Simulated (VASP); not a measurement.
# Fe2CoO4: structure and properties in VASP

Aim: relax Fe2CoO4, then compute properties on the relaxed cell. The steps: relaxing cell and atoms (SCAN), density, ELF and potential (SCAN), bands along the symmetry lines (SCAN), density of states (SCAN), volume scan with SCAN, fit for SCAN, optical spectrum (SCAN) and band structure (SCAN), changed input. Left out of this account: 1 further run (phonons: its modes failed a check). The start is a computed cell from the Materials Project.

Method: SCAN, spin-polarised from a ferromagnetic start; plane waves and PAW (Fe, Co, O), in VASP 6.6.1.

**1. The structure**

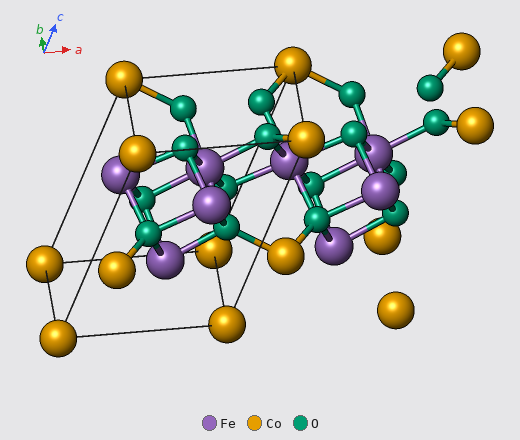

Start, viewed from a free direction; iron purple, cobalt orange, oxygen teal. 2×1×1 cells are drawn. Bonds to atoms that aren't drawn are left out. Some periodic images of atoms are drawn too.

**2. Relaxing cell and atoms (SCAN)**

The start need not lie at this functional's minimum. ISIF = 3 frees volume, shape and positions, and EDIFFG sets the threshold on forces and stress at which the search stops. SCAN adds the kinetic-energy density; it is numerically more delicate than r2SCAN.

The input, INCAR:

```
SYSTEM = Fe2CoO4
PREC = Accurate
ENCUT = 520
EDIFF = 1E-06
NELM = 100
ISMEAR = 0
SIGMA = 0.05
LREAL = .FALSE.
ALGO = Normal
METAGGA = SCAN
LASPH = .TRUE.
NBANDS = 80
ISPIN = 2
MAGMOM = 3 3 3 3 2 2 0 0 0 0 0 0 0 0
LMAXMIX = 4
LORBIT = 11
LWAVE = .FALSE.
LCHARG = .FALSE.
KPAR = 8
IBRION = 2
NSW = 60
ISIF = 3
EDIFFG = -0.01
```

The input, POSCAR:

```
Fe2CoO4
1.0
    0.0000000000      4.2231880100      4.2231880100
    4.2231880100      0.0000000000      4.2231880100
    4.2231880100      4.2231880100      0.0000000000
Fe Co O
4 2 8
Direct
    0.6250000000      0.6250000000      0.1250000000
    0.6250000000      0.1250000000      0.6250000000
    0.1250000000      0.6250000000      0.6250000000
    0.6250000000      0.6250000000      0.6250000000
    0.2500000000      0.2500000000      0.2500000000
    0.0000000000      0.0000000000      0.0000000000
    0.8657776000      0.8657776000      0.4026672000
    0.8657776000      0.4026672000      0.8657776000
    0.4026672000      0.8657776000      0.8657776000
    0.8657776000      0.8657776000      0.8657776000
    0.3842224000      0.3842224000      0.8473328000
    0.3842224000      0.8473328000      0.3842224000
    0.8473328000      0.3842224000      0.3842224000
    0.3842224000      0.3842224000      0.3842224000
```

The input, KPOINTS:

```
Automatic mesh
0
Gamma
4 4 4
0 0 0
```

Potentials, in the order of the species: Fe, Co and O (PBE family, release 64).

Launch:

```sh
> mpirun -np 8 vasp_std
```

Log:

```text
[banner, memory and clock lines left out]
running    8 mpi-ranks, on    1 nodes
 distrk:  each k-point on    1 cores,    8 groups
 distr:  one band on    1 cores,    1 groups

 POSCAR found type information on POSCAR FeCoO
 POSCAR found :  3 types and      14 ions
|                                                                             |
|           W    W    AA    RRRRR   N    N  II  N    N   GGGG   !!!           |
|           W    W   A  A   R    R  NN   N  II  NN   N  G    G  !!!           |
|           W    W  A    A  R    R  N N  N  II  N N  N  G       !!!           |
|           W WW W  AAAAAA  RRRRR   N  N N  II  N  N N  G  GGG   !            |
|           WW  WW  A    A  R   R   N   NN  II  N   NN  G    G                |
|           W    W  A    A  R    R  N    N  II  N    N   GGGG   !!!           |
|                                                                             |
|     For optimal performance we recommend to set                             |
|       NCORE = 2 up to number-of-cores-per-socket                            |
|     NCORE specifies how many cores store one orbital (NPAR=cpu/NCORE).      |
|     This setting can greatly improve the performance of VASP for DFT.       |
|     The default, NCORE=1 might be grossly inefficient on modern             |
|     multi-core architectures or massively parallel machines. Do your        |
|     Unfortunately you need to use the default for GW and RPA                |
|     calculations (for HF NCORE is supported but not extensively tested      |
|     yet).                                                                   |
|                                                                             |

|                                                                             |
|               ----> ADVICE to this user running VASP <----                  |
|                                                                             |
|     You enforced a specific xc type in the INCAR file but a different       |
|     [... a line on the potential file left out ...]
|     I HOPE YOU KNOW WHAT YOU ARE DOING!                                     |
|                                                                             |

 LDA part: xc-table for (None), standard interpolation
 POSCAR, INCAR and KPOINTS ok, starting setup
 FFT: planning ... GRIDC
 FFT: planning ... GRID_SOFT
 FFT: planning ... GRID
 WAVECAR not read
 entering main loop
       N       E                     dE             d eps       ncg     rms          rms(c)
DAV:   1     0.111203801104E+04    0.11120E+04   -0.41957E+04  2560   0.146E+03
DAV:   2    -0.102661273423E+02   -0.11223E+04   -0.10028E+04  2592   0.401E+02
DAV:   3    -0.216190026363E+03   -0.20592E+03   -0.18633E+03  2768   0.188E+02
DAV:   4    -0.229689364853E+03   -0.13499E+02   -0.13215E+02  3064   0.517E+01
DAV:   5    -0.230055542406E+03   -0.36618E+00   -0.36536E+00  3200   0.859E+00    0.583E+01
DAV:   6    -0.193349415946E+03    0.36706E+02   -0.20152E+02  3632   0.128E+02    0.816E+01
DAV:   7    -0.184582077639E+03    0.87673E+01   -0.63632E+01  3216   0.130E+02    0.640E+01
DAV:   8    -0.176328767133E+03    0.82533E+01   -0.18840E+01  3624   0.554E+01    0.334E+01
DAV:   9    -0.176174947554E+03    0.15382E+00   -0.62284E+00  3728   0.342E+01    0.225E+01
DAV:  10    -0.177252708354E+03   -0.10778E+01   -0.43113E+00  3888   0.210E+01    0.124E+01
DAV:  11    -0.177365177256E+03   -0.11247E+00   -0.10124E+00  3200   0.572E+00    0.546E+00
DAV:  12    -0.177419315658E+03   -0.54138E-01   -0.51532E-01  3272   0.649E+00    0.228E+00
DAV:  13    -0.177434464074E+03   -0.15148E-01   -0.71898E-02  3520   0.148E+00    0.836E-01
DAV:  14    -0.177439372430E+03   -0.49084E-02   -0.48734E-03  3120   0.503E-01    0.529E-01
DAV:  15    -0.177438420933E+03    0.95150E-03   -0.21868E-03  3392   0.759E-01    0.202E-01
DAV:  16    -0.177438806238E+03   -0.38531E-03   -0.83622E-04  3408   0.168E-01    0.173E-01
DAV:  17    -0.177438823849E+03   -0.17611E-04   -0.28341E-04  4240   0.180E-01    0.648E-02
DAV:  18    -0.177438604686E+03    0.21916E-03   -0.90117E-05  3488   0.851E-02    0.378E-02
DAV:  19    -0.177438646763E+03   -0.42077E-04   -0.34233E-05  3552   0.397E-02    0.218E-02
DAV:  20    -0.177438712737E+03   -0.65974E-04   -0.37628E-06  2632   0.169E-02    0.120E-02
DAV:  21    -0.177438723925E+03   -0.11188E-04   -0.98288E-07  1568   0.134E-02    0.765E-03
DAV:  22    -0.177438730395E+03   -0.64698E-05   -0.90947E-07  1584   0.978E-03    0.459E-03
DAV:  23    -0.177438732192E+03   -0.17972E-05   -0.58337E-07  1520   0.363E-03    0.375E-03
DAV:  24    -0.177438733028E+03   -0.83653E-06   -0.93729E-08  1448   0.170E-03
   1 F= -.17743873E+03 E0= -.17743873E+03  d E =-.177439E+03  mag=    25.9997
 curvature:   0.00 expect dE= 0.000E+00 dE for cont linesearch  0.000E+00
 trial: gam= 0.00000 g(F)=  0.456E-02 g(S)=  0.239E-01 ort = 0.000E+00 (trialstep = 0.100E+01)
 search vector abs. value=  0.284E-01
 bond charge predicted
       N       E                     dE             d eps       ncg     rms          rms(c)
DAV:   1    -0.177590960733E+03   -0.15223E+00   -0.44594E+00  2984   0.132E+01    0.342E+00
DAV:   2    -0.177479236368E+03    0.11172E+00   -0.46663E-01  3392   0.592E+00    0.245E+00
DAV:   3    -0.177436622744E+03    0.42614E-01   -0.18716E-01  3016   0.761E+00    0.299E+00
DAV:   4    -0.177436803985E+03   -0.18124E-03   -0.23294E-02  3176   0.168E+00    0.119E+00
DAV:   5    -0.177433927396E+03    0.28766E-02   -0.84356E-03  4032   0.136E+00    0.560E-01
DAV:   6    -0.177433850322E+03    0.77074E-04   -0.40565E-03  3472   0.351E-01    0.195E-01
DAV:   7    -0.177433957604E+03   -0.10728E-03   -0.20835E-04  3576   0.209E-01    0.452E-02
DAV:   8    -0.177433974484E+03   -0.16880E-04   -0.87516E-05  3216   0.956E-02    0.446E-02
DAV:   9    -0.177433945410E+03    0.29074E-04   -0.24119E-05  2960   0.220E-02    0.218E-02
DAV:  10    -0.177433957439E+03   -0.12028E-04   -0.15358E-05  3224   0.675E-02    0.107E-02
DAV:  11    -0.177433938566E+03    0.18872E-04   -0.59763E-06  2552   0.196E-02    0.387E-03
DAV:  12    -0.177433939395E+03   -0.82876E-06   -0.71906E-07  1424   0.486E-03
   2 F= -.17743394E+03 E0= -.17743394E+03  d E =0.479363E-02  mag=    26.0000
[...]
3 F= -.17744368E+03 E0= -.17744368E+03  d E =-.494482E-02  mag=    26.0000
[...]
4 F= -.17744354E+03 E0= -.17744354E+03  d E =-.480829E-02  mag=    26.0000
 curvature:  -0.24 expect dE=-0.213E-04 dE for cont linesearch -0.251E-09
 trial: gam= 0.00288 g(F)=  0.736E-04 g(S)=  0.138E-04 ort = 0.542E-05 (trialstep = 0.899E+00)
 search vector abs. value=  0.877E-04
 bond charge predicted
       N       E                     dE             d eps       ncg     rms          rms(c)
DAV:   1    -0.177443634669E+03   -0.93565E-04   -0.18267E-02  2600   0.552E-01    0.753E-02
DAV:   2    -0.177443712916E+03   -0.78247E-04   -0.67586E-04  2976   0.121E-01    0.510E-02
DAV:   3    -0.177443670606E+03    0.42310E-04   -0.35628E-05  3336   0.702E-02    0.352E-02
DAV:   4    -0.177443667674E+03    0.29314E-05   -0.18606E-05  3000   0.724E-02    0.362E-02
DAV:   5    -0.177443660059E+03    0.76152E-05   -0.30257E-06  2272   0.274E-02    0.158E-02
DAV:   6    -0.177443653901E+03    0.61587E-05   -0.21701E-06  1736   0.141E-02    0.113E-02
DAV:   7    -0.177443653367E+03    0.53365E-06   -0.39021E-07  1424   0.673E-03
   5 F= -.17744365E+03 E0= -.17744365E+03  d E =-.112052E-03  mag=    26.0000
 trial-energy change:   -0.000112  1 .order   -0.000040   -0.000079   -0.000001
 step:   0.9017(harm=  0.9152)  dis= 0.00035  next Energy=  -177.443653 (dE=-0.112E-03)
 reached required accuracy - stopping structural energy minimisation
```

Elapsed: 8.4 min, on 8 MPI ranks of Intel Xeon Platinum 8488C (Sapphire Rapids), shared host; peak memory 4.6 GiB; 67 min of CPU time.

Lines that name or quote the potential files are left out of all logs, and their timing lines are given in words.

From OUTCAR (step 2):

```text
ion  position               nearest neighbor table
   1  0.625  0.625  0.125-   8 2.04   9 2.04  12 2.04  13 2.04  10 2.04  14 2.04   4 2.99   2 2.99
                             3 2.99   4 2.99   2 2.99   3 2.99
   2  0.625  0.125  0.625-   7 2.04   9 2.04  11 2.04  13 2.04  10 2.04  14 2.04   4 2.99   1 2.99
                             1 2.99   3 2.99   4 2.99   3 2.99
   3  0.125  0.625  0.625-   7 2.04   8 2.04  11 2.04  12 2.04  10 2.04  14 2.04   4 2.99   1 2.99
                             2 2.99   1 2.99   2 2.99   4 2.99
   4  0.625  0.625  0.625-   7 2.04   8 2.04   9 2.04  11 2.04  12 2.04  13 2.04   1 2.99   2 2.99
                             3 2.99   1 2.99   2 2.99   3 2.99
   5  0.250  0.250  0.250-  14 1.96  12 1.96  13 1.96  11 1.96
   6  0.000  0.000  0.000-  10 1.96   8 1.96   9 1.96   7 1.96
   7  0.866  0.866  0.403-   6 1.96   3 2.04   2 2.04   4 2.04
   8  0.866  0.403  0.866-   6 1.96   3 2.04   1 2.04   4 2.04
   9  0.403  0.866  0.866-   6 1.96   2 2.04   1 2.04   4 2.04
  10  0.866  0.866  0.866-   6 1.96   2 2.04   3 2.04   1 2.04
  11  0.384  0.384  0.847-   5 1.96   3 2.04   2 2.04   4 2.04
  12  0.384  0.847  0.384-   5 1.96   3 2.04   1 2.04   4 2.04
  13  0.847  0.384  0.384-   5 1.96   2 2.04   1 2.04   4 2.04
  14  0.384  0.384  0.384-   5 1.96   2 2.04   3 2.04   1 2.04

  LATTYP: Found a face centered cubic cell.
 ALAT       =     8.4463760200

 Subroutine GETGRP returns: Found 48 space group operations
 (whereof 24 operations were pure point group operations)

The static configuration has the point symmetry T_d .
 The point group associated with its full space group is O_h .

 Found      8 irreducible k-points:

   k-points           NKPTS =      8   k-points in BZ     NKDIM =      8   number of bands    NBANDS=     80

   dimension x,y,z NGX =    48 NGY =   48 NGZ =   48
   dimension x,y,z NGXF=    96 NGYF=   96 NGZF=   96

   ENCUT  =  520.0 eV  38.22 Ry    6.18 a.u.  11.10 11.10 11.10*2*pi/ulx,y,z

   NELECT =      98.0000    total number of electrons

 k-points in reciprocal lattice and weights: Automatic mesh
   0.00000000  0.00000000  0.00000000       0.016
   0.25000000  0.00000000  0.00000000       0.125
   0.50000000  0.00000000  0.00000000       0.062
   0.25000000  0.25000000  0.00000000       0.094
   0.50000000  0.25000000  0.00000000       0.375
  -0.25000000  0.25000000  0.00000000       0.188
   0.50000000  0.50000000  0.00000000       0.047
  -0.25000000  0.50000000  0.25000000       0.094

 average (electrostatic) potential at core
       1 -51.9633       2 -51.9633       3 -51.9633       4 -51.9634       5 -88.8323
       6 -88.8323       7 -74.4330       8 -74.4330       9 -74.4330      10 -74.4330
      11 -74.4330      12 -74.4330      13 -74.4330      14 -74.4330

 E-fermi :   4.4007

 spin component 1
 k-point     1 :       0.0000    0.0000    0.0000
  band No.  band energies     occupation
    ...
     58       3.9444      1.00000
     59       3.9444      1.00000
     60       3.9446      1.00000
     61       4.2517      0.99999
     62       4.2520      0.99999
     63       7.2561      0.00000
     64      11.7297      0.00000
     65      12.0242      0.00000
     66      12.0242      0.00000
     67      12.0244      0.00000
    ...

 k-point     2 :       0.2500    0.0000    0.0000
  band No.  band energies     occupation
    ...
     58       3.6418      1.00000
     59       3.8591      1.00000
     60       3.8591      1.00000
     61       4.1248      1.00000
     62       4.1250      1.00000
     63       8.1243      0.00000
     64      11.1385      0.00000
     65      12.2372      0.00000
     66      12.2373      0.00000
     67      12.4449      0.00000
    ...

 k-point     3 :       0.5000    0.0000    0.0000
  band No.  band energies     occupation
    ...
     58       3.5020      1.00000
     59       3.6876      1.00000
     60       3.6877      1.00000
     61       4.0757      1.00000
     62       4.0757      1.00000
     63       9.6034      0.00000
     64       9.9406      0.00000
     65      12.5619      0.00000
     66      12.5621      0.00000
     67      12.7595      0.00000
    ...

 k-point     4 :       0.2500    0.2500    0.0000
  band No.  band energies     occupation
    ...
     58       3.7825      1.00000
     59       3.8547      1.00000
     60       3.9136      1.00000
     61       3.9136      1.00000
     62       4.1580      1.00000
     63       8.4337      0.00000
     64      11.5388      0.00000
     65      12.1879      0.00000
     66      12.1880      0.00000
     67      12.5090      0.00000
    ...

 k-point     5 :       0.5000    0.2500    0.0000
  band No.  band energies     occupation
    ...
     58       3.6070      1.00000
     59       3.6527      1.00000
     60       3.6684      1.00000
     61       3.8388      1.00000
     62       4.0615      1.00000
     63       9.7603      0.00000
     64      10.8135      0.00000
     65      11.7586      0.00000
     66      12.5637      0.00000
     67      13.1350      0.00000
    ...

 k-point     6 :      -0.2500    0.2500    0.0000
  band No.  band energies     occupation
    ...
     58       3.5404      1.00000
     59       3.5948      1.00000
     60       3.7694      1.00000
     61       3.8687      1.00000
     62       4.0301      1.00000
     63       9.2265      0.00000
     64      11.1021      0.00000
     65      11.5023      0.00000
     66      12.5598      0.00000
     67      13.2753      0.00000
    ...

  Total       -0.0111804     -0.0111804     -0.0111804      0.0000000     -0.0000000      0.0000000
  in kB       -0.1198064     -0.1198064     -0.1198064      0.0000000     -0.0000000      0.0000000
  external PRESSURE =      -0.1198064 kB  Pullay stress =       0.0000000 kB

  energy-cutoff  :      520.00
  volume of cell :      149.52
      direct lattice vectors                 reciprocal lattice vectors
    -0.000000000  4.212625777  4.212625777    -0.118690818  0.118690818  0.118690818
     4.212625777  0.000000000  4.212625777     0.118690818 -0.118690818  0.118690818
     4.212625777  4.212625777 -0.000000000     0.118690818  0.118690818 -0.118690818

 POSITION                                       TOTAL-FORCE (eV/Angst)
 -----------------------------------------------------------------------------------
      3.15947      3.15947      5.26578        -0.000000     -0.000000     -0.000000
      3.15947      5.26578      3.15947        -0.000000     -0.000000     -0.000000
      5.26578      3.15947      3.15947        -0.000000     -0.000000     -0.000000
      5.26578      5.26578      5.26578        -0.000000      0.000000     -0.000000
      2.10631      2.10631      2.10631        -0.000000      0.000000     -0.000000
      0.00000      0.00000      0.00000        -0.000000     -0.000000     -0.000000
      5.34533      5.34533      7.29255         0.000554      0.000554     -0.000554
      5.34533      7.29255      5.34533         0.000554     -0.000554      0.000554
      7.29255      5.34533      5.34533        -0.000554      0.000554      0.000554
      7.29255      7.29255      7.29255        -0.000554     -0.000554     -0.000554
      5.18624      5.18624      3.23901        -0.000554     -0.000554      0.000554
      5.18624      3.23901      5.18624        -0.000554      0.000554     -0.000554
      3.23901      5.18624      5.18624         0.000554     -0.000554     -0.000554
      3.23901      3.23901      3.23901         0.000554      0.000554      0.000554
 -----------------------------------------------------------------------------------
    total drift:                               -0.000000     -0.000000      0.000000

  FREE ENERGIE OF THE ION-ELECTRON SYSTEM (eV)
  ---------------------------------------------------
  free  energy   TOTEN  =      -177.4436533669 eV

  energy  without entropy=     -177.4436532415  energy(sigma->0) =     -177.44365330

 reached required accuracy - stopping structural energy minimisation

 total charge
# of ion       s       p       d       tot
------------------------------------------
    1        0.374   0.548   5.809   6.731
    2        0.374   0.548   5.809   6.731
    3        0.374   0.548   5.809   6.731
    4        0.374   0.548   5.809   6.731
    5        0.345   0.437   7.043   7.824
    6        0.345   0.437   7.043   7.824
    7        1.566   3.502   0.000   5.068
    8        1.566   3.502   0.000   5.068
    9        1.566   3.502   0.000   5.068
   10        1.566   3.502   0.000   5.068
   11        1.566   3.502   0.000   5.068
   12        1.566   3.502   0.000   5.068
   13        1.566   3.502   0.000   5.068
   14        1.566   3.502   0.000   5.068
--------------------------------------------------
tot         14.717  31.081  37.322  83.119

 magnetization (x)
# of ion       s       p       d       tot
------------------------------------------
    1        0.029   0.027   4.095   4.151
    2        0.029   0.027   4.095   4.151
    3        0.029   0.027   4.095   4.151
    4        0.029   0.027   4.095   4.151
    5        0.034   0.074   2.691   2.800
    6        0.034   0.074   2.691   2.800
    7        0.026   0.353   0.000   0.379
    8        0.026   0.353   0.000   0.379
    9        0.026   0.353   0.000   0.379
   10        0.026   0.353   0.000   0.379
   11        0.026   0.353   0.000   0.379
   12        0.026   0.353   0.000   0.379
   13        0.026   0.353   0.000   0.379
   14        0.026   0.353   0.000   0.379
--------------------------------------------------
tot          0.396   3.080  21.762  25.237

[... 6 further parts left out ...]
```

The magnetic state follows from one typed start and may not be the lowest. The gap is read on the k-mesh alone, so it is an upper bound where the band edges lie off the mesh. The PAW data sets were made with PBE, which is usual practice but a small mismatch for other functionals. The run keeps the 48 symmetry operations of its start, so it cannot find a distortion of lower symmetry.

(Continued in part 2 of 7.)

[Lines on the potential files, build, host, timing and source positions are cut from VASP's logs without a mark.]

[Logs are printed without paths, hosts, clocks, repeated set-up lines and the standing remarks that a program may print on its own settings, such as how far it seeks lower states.]

[Hosts, paths, dates, database ids (printed as entryN), source tags and the programs' standing remarks are cut or masked in the printed files.]

[A measured line is paired with the nearest computed mode of its activity, which favours agreement.]

[In band tables of VASP the shares of atoms and orbitals are scaled to a sum of 1 inside the atoms' spheres.]
